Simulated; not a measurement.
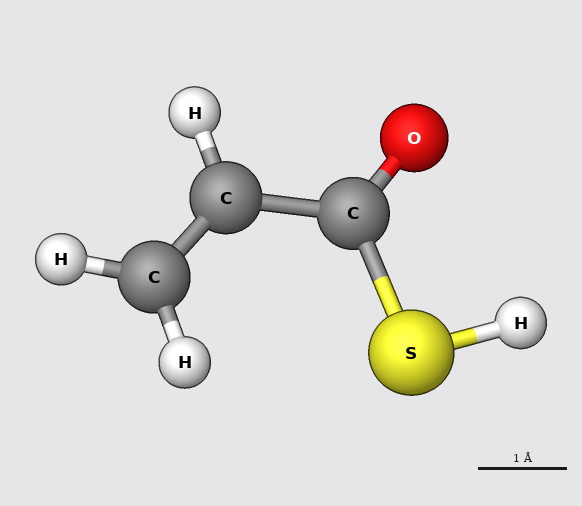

The picture shows a molecular structure as a ball-and-stick model.

Identify the structure.

The molecule is C3H4OS. The point group is Cs. All atoms lie on one plane. Coordination: 1 S bent; 3 C trigonal planar.

The parts below concern this one geometry. Atoms keep their numbers from picture to picture. The geometry was computed by an optimisation with PBE0-D4/def2-TZVP.

**Geometry**

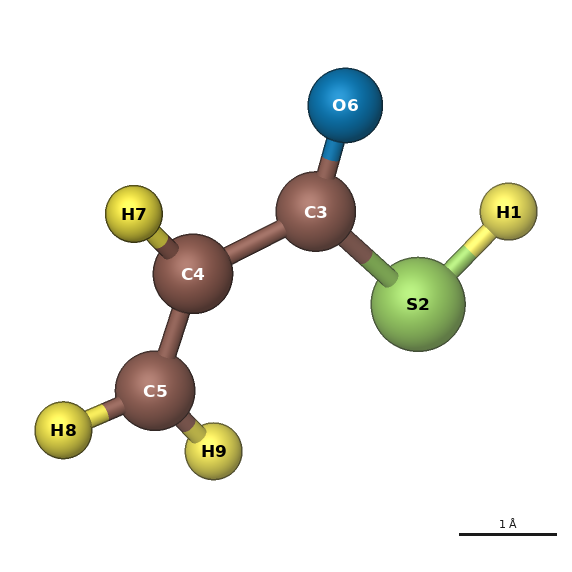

The atoms are numbered.

Give these bond angles: H1–S2–C3, S2–C3–C4, S2–C3–O6, C4–C3–O6, C3–C4–C5, C3–C4–H7, C5–C4–H7, C4–C5–H8, C4–C5–H9.

```json
{"angle": "H1–S2–C3", "degrees": "92.6"}
{"angle": "S2–C3–C4", "degrees": "115.7"}
{"angle": "S2–C3–O6", "degrees": "122.1"}
{"angle": "C4–C3–O6", "degrees": "122.3"}
{"angle": "C3–C4–C5", "degrees": "125.2"}
{"angle": "C3–C4–H7", "degrees": "113.1"}
{"angle": "C5–C4–H7", "degrees": "121.7"}
{"angle": "C4–C5–H8", "degrees": "121.1"}
{"angle": "C4–C5–H9", "degrees": "122.1"}
```

**Vibrations**

Harmonic vibrations computed with RKS PBE0-D4/def2-TZVP at a stationary point of the same level.

**List the wavenumbers.**

21 modes: 45, 232, 346, 441, 447, 473, 634, 776, 869, 991, 997, 1028, 1203, 1303, 1443, 1704, 1784, 2729, 3161, 3195, 3252 cm⁻¹.

**Charges**

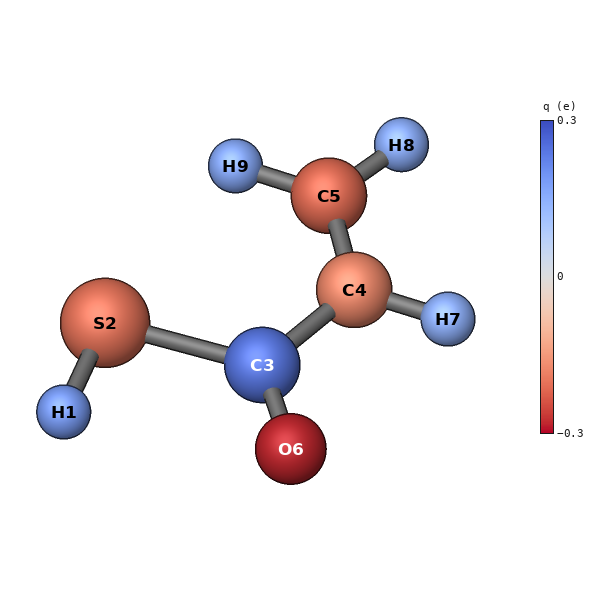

Atoms are coloured by their Mulliken charges. Method: RKS PBE0-D4/def2-TZVP.

List the Mulliken charges.

| atom | value (e) |
| --- | --- |
| H1 | 0.18 |
| S2 | −0.20 |
| C3 | 0.24 |
| C4 | −0.17 |
| C5 | −0.21 |
| O6 | −0.28 |
| H7 | 0.14 |
| H8 | 0.15 |
| H9 | 0.15 |

**Dipole moment**

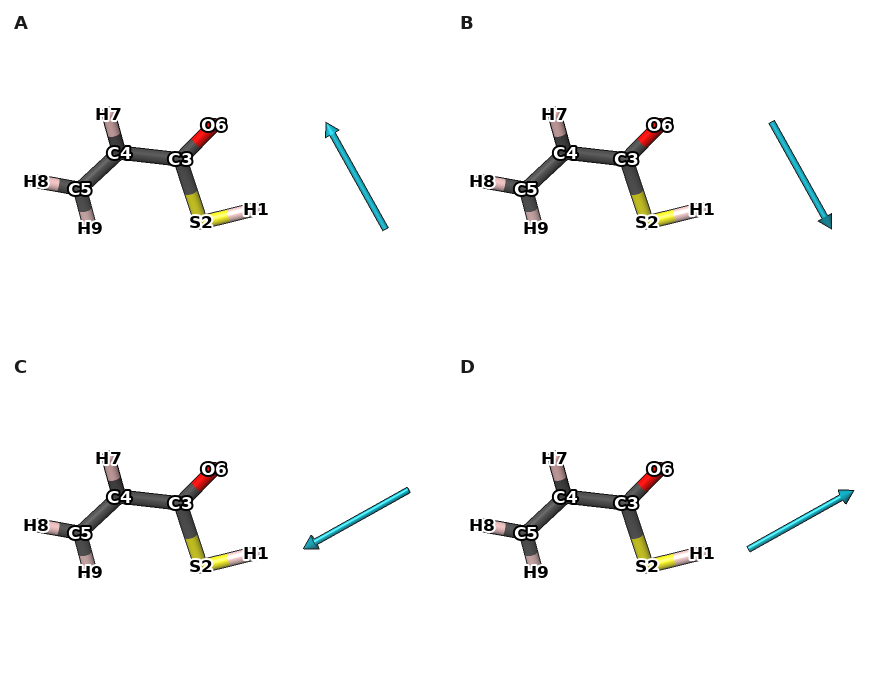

The same molecule four times, each with an arrow. Properties computed with RKS PBE0-D4/def2-TZVP.

**Which arrow points along the dipole moment, from the negative to the positive end?**

C. The dipole moment is 2.29 D; it points from the side of O6 to the side of H8 (the outermost atoms at the two ends).

Mulliken values depend strongly on the basis set and can even reverse the polarity of a bond.

Wall time of the runs with 9 atoms in the input: PBE0-D4/def2-TZVP, 17 s; PBE0-D4/def2-TZVP vibrational analysis, 63 s. They ran on 4 threads (processor not recorded). Each time covers all that its run computed. The program was a development build.
